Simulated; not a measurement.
# Layer-resolved density of states of C/Au(111)

The density of states of C/Au(111), projected onto the atoms of each layer (PBE, 6 × 6 k-points in the plane). Symbols along the top name the layers, the dashed line is the Fermi level. The brightest or darkest 1 % of values share one colour.

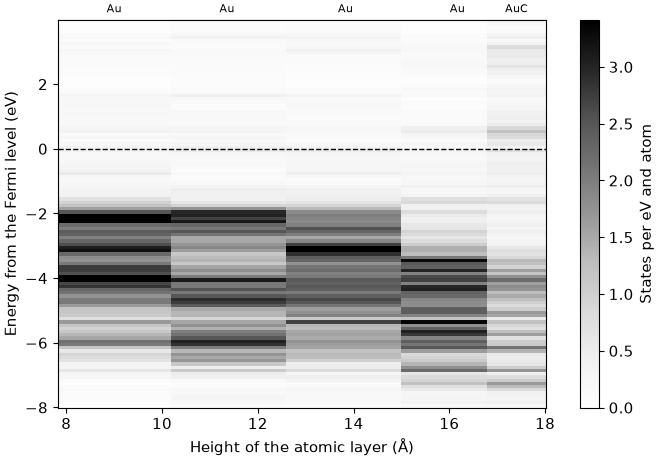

Within 1 eV of the Fermi level the AuC layer at 17.4 Å has the most states, 0.53 per eV and atom, and the Au layers at 11.4 and 13.8 Å the fewest, 0.24. There is one C atom to 14.4 Å² of surface. C sits on the upper face alone, in fcc hollows; whether it would rather sit elsewhere isn't told here. The lower face is bare. Spin–orbit coupling is left out.

Values given without a source come from calculations.

Measured cost: 9.8 min on 4 threads of Arm Neoverse V1, shared host (relaxation of atoms and DOS, PBE, Au8C, 18 atoms, k-mesh 6×6×1, cutoff 420 eV).
